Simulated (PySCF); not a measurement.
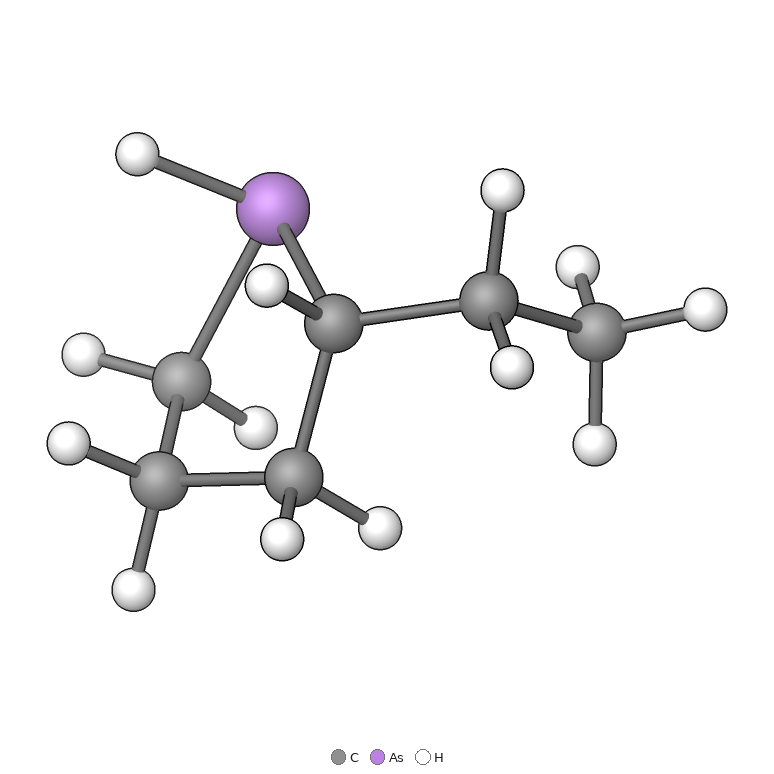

Rendered structure (ball-and-stick style).

Computed geometry: PBE0-D3(BJ)/def2-SVP optimisation. No frequency run is at hand to confirm it as a minimum.

Count the atoms of each element.

Answer. C₆H₁₃As, 20 atoms: 6 carbon, 13 hydrogen and 1 arsenic.

Count the bonded pairs by element.

Answer. 12 C–H, 5 C–C, 2 C–As, 1 As–H.

Does it have rings?

Answer. Independent rings (smallest set): 1 of 5 members.

Which point group does it belong to?

Answer. C1.

More results for the same structure follow; atom numbers are the same in all pictures, views and colours differ.

## Geometry

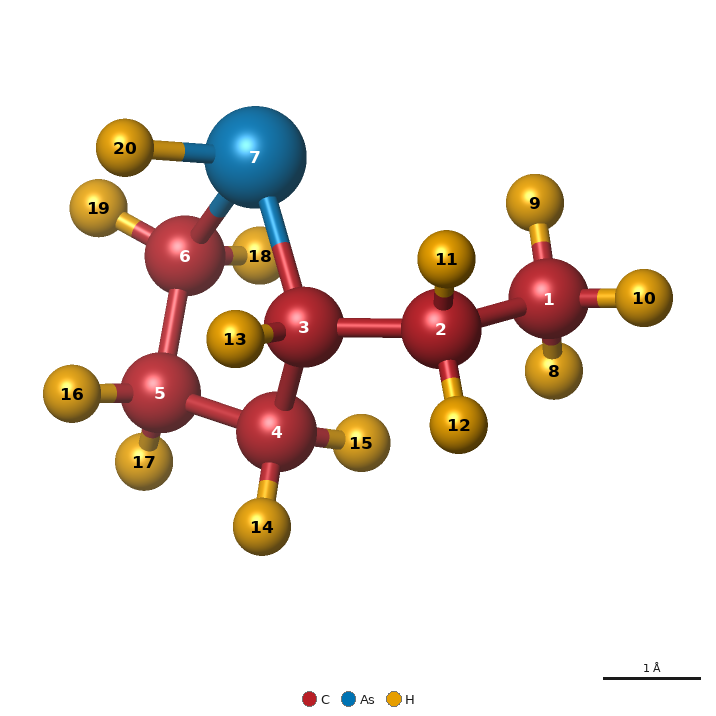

The atoms are numbered. No frequency run is at hand to confirm it as a minimum.

Give these bond angles: C1–C2–C3, C2–C3–H13, C3–C2–H11, C3–As7–H20, C4–C3–H13, C4–C5–C6, C4–C5–H17, C5–C6–As7, C5–C6–H19, C6–C5–H17, As7–C6–H18, As7–C6–H19.

| angle | degrees |
| --- | --- |
| C1–C2–C3 | 115.5 |
| C2–C3–H13 | 108.2 |
| C3–C2–H11 | 108.7 |
| C3–As7–H20 | 94.3 |
| C4–C3–H13 | 108.7 |
| C4–C5–C6 | 107.5 |
| C4–C5–H17 | 111.5 |
| C5–C6–As7 | 106.2 |
| C5–C6–H19 | 114.0 |
| C6–C5–H17 | 111.9 |
| As7–C6–H18 | 107.1 |
| As7–C6–H19 | 110.9 |

## Ring current

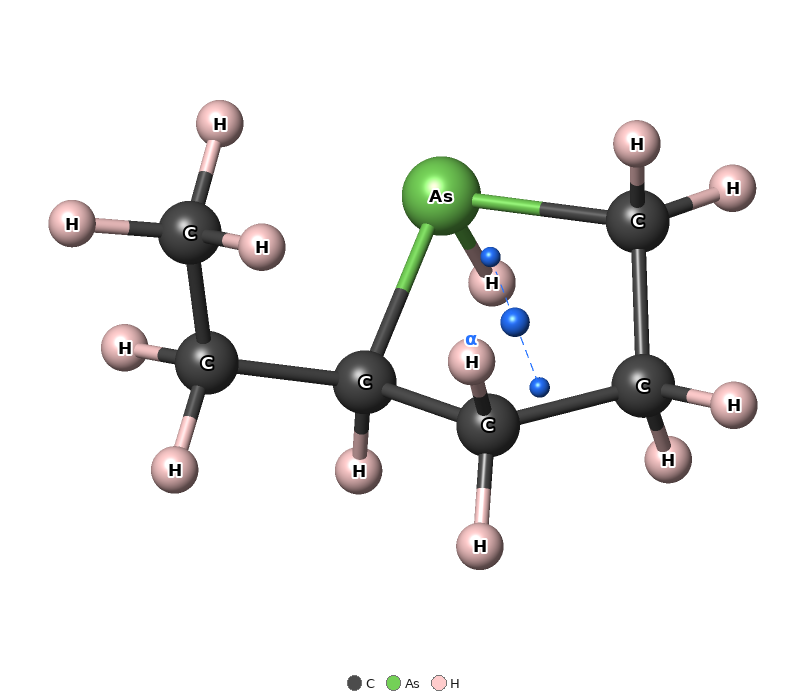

The small points mark where nucleus-independent chemical shifts (NICS) were computed: at the centre of each lettered ring and 1 Å above and below it. No frequency run is at hand to confirm it as a minimum. Method: GIAO PBE0/pcSseg-1 NMR shielding, non-relativistic, IEF-PCM cyclohexane (PySCF 2.14.0).

Give NICS(0), NICS(1) and the out-of-plane component NICS(1)zz for each ring (means of the two sides).

```tsv
ring	members	NICS(0)	NICS(1)	NICS(1)zz
α	C4As	−6.6	−4.5	−2.6
```

Values in ppm.

What do the values say about the ring currents?

Answer. Ring α: weak, as in a non-aromatic ring. NICS is one index among several.

## Levels of theory compared

No frequency run is at hand to confirm it as a minimum. Program: PySCF 2.14.0.

Tabulate HOMO energy (eV) at these levels: PBE0/def2-SVPD; PBE0/def2-SVPD in acetonitrile (IEF-PCM); PBE0/def2-SVPD in cyclohexane (IEF-PCM); PBE0/pcSseg-1 in acetonitrile (IEF-PCM); PBE0/pcSseg-1 in cyclohexane (IEF-PCM).

| level | HOMO energy (eV) |
| --- | --- |
| PBE0/def2-SVPD | −6.67 |
| PBE0/def2-SVPD in acetonitrile (IEF-PCM) | −6.70 |
| PBE0/def2-SVPD in cyclohexane (IEF-PCM) | −6.65 |
| PBE0/pcSseg-1 in acetonitrile (IEF-PCM) | −6.76 |
| PBE0/pcSseg-1 in cyclohexane (IEF-PCM) | −6.71 |

## Dipole moment

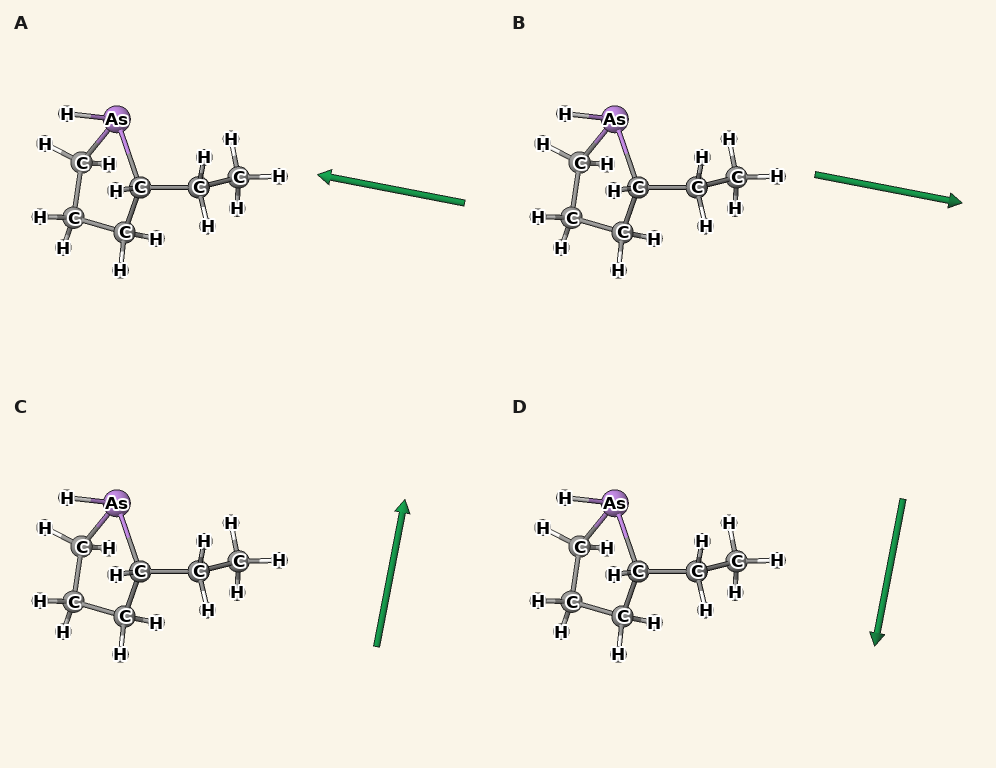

The same molecule four times, each with an arrow. No frequency run is at hand to confirm it as a minimum. Method: PBE0/pcSseg-1 in acetonitrile (IEF-PCM) (PySCF 2.14.0).

Which arrow points along the dipole moment, from the negative to the positive end?

Answer. D. The dipole moment is 1.83 D.

## Quadrupole coupling

No frequency run is at hand to confirm it as a minimum. Electric field gradients from the ground-state density, PBE0/pcSseg-1 in acetonitrile (IEF-PCM) (PySCF 2.14.0), non-relativistic apart from any core potentials.

Give the largest field-gradient component, the quadrupole coupling constant and the asymmetry for 75As at As7 (Q = 314 mb), 2H at H8 (Q = 2.86 mb), 2H at H9 (Q = 2.86 mb), 2H at H10 (Q = 2.86 mb), 2H at H11 (Q = 2.86 mb).

```csv
atom,V_zz (a.u.),e²qQ/h (MHz),η
As7,−2.616,−193.0,0.02
H8,0.291,0.196,0.02
H9,0.287,0.193,0.02
H10,0.294,0.198,0.02
H11,0.285,0.191,0.03
```

Wall-clock times with 20 atoms in the input: PBE0/pcSseg-1 NMR shielding (2 runs), 87 to 99 s each; TDDFT PBE0/def2-SVPD (3 runs), 2 to 2.4 min each; PBE0-D3(BJ)/def2-SVP geometry optimisation, 2.6 min. They ran on one thread (processor not recorded). Each time covers all that its run computed.
